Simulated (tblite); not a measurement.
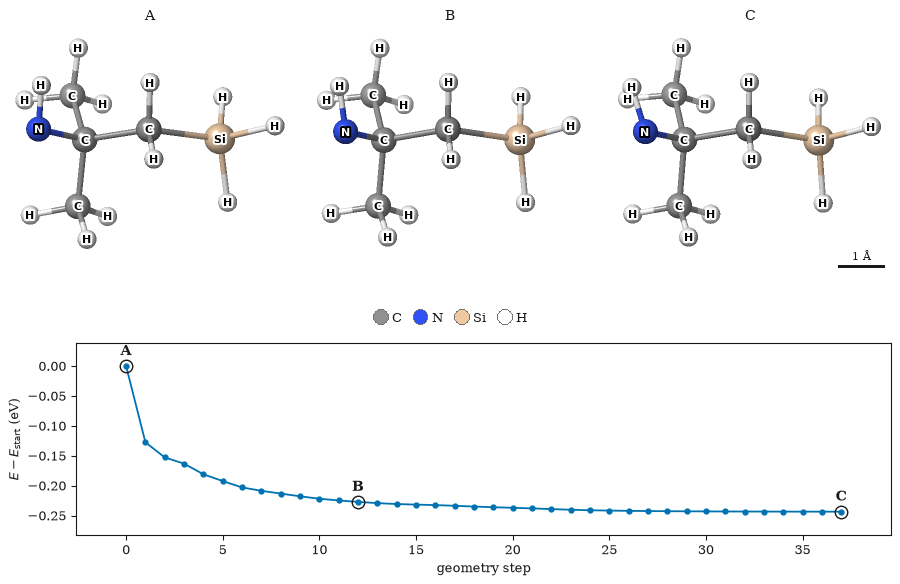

Frames of a relaxation of C4H12NSi (multiplicity 2), marked on the history of the run. A ball-and-stick model, seen face on.

Theory: tblite, GFN2-xTB geometry optimisation, gas phase. 

### Describe the path.

After 37 geometry steps the energy has fallen by 0.243 eV. The largest move after the best rigid fit is that of an H atom, 0.26 Å. Largest moves by element: H 0.26 Å, N 0.17 Å, Si 0.08 Å, C 0.05 Å. Some distances before and after: C–N 1.473 → 1.403 Å, C–Si 1.860 → 1.910 Å, H–Si 1.498 → 1.465 Å, C–H 1.110 → 1.087 Å. Bond angles that change, for instance: N–C–C 107.8° → 101.6°, C–C–N 109.0° → 114.9°, C–Si–H 110.6° → 105.6°. Among other motions, groups turn about C–N by about 25°. From step 0 to 12: the N atom moves most (0.17 Å), energy −0.227 eV. From step 12 to 37: an H atom moves most (0.20 Å), energy −0.016 eV.

```
step  E − E(0), eV
   0        0.0000
   1       -0.1275
   2       -0.1527
   3       -0.1632
   4       -0.1809
   5       -0.1923
   6       -0.2029
   7       -0.2085
   8       -0.2132
   9       -0.2178
  10       -0.2218
  11       -0.2247
  13       -0.2292
  14       -0.2307
  16       -0.2324
  17       -0.2336
  19       -0.2360
  20       -0.2369
  21       -0.2379
  23       -0.2402
  24       -0.2410
  26       -0.2421
  27       -0.2424
  28       -0.2427
  30       -0.2430
  31       -0.2431
  33       -0.2433
  34       -0.2433
  36       -0.2434
  37       -0.2434
```

Run time: the GFN2-xTB geometry optimisation behind this (18 atoms in its input) took 0.19 s of wall time on one thread of Arm Neoverse V2, with a peak memory of 0.18 GiB. The host was shared with other jobs.
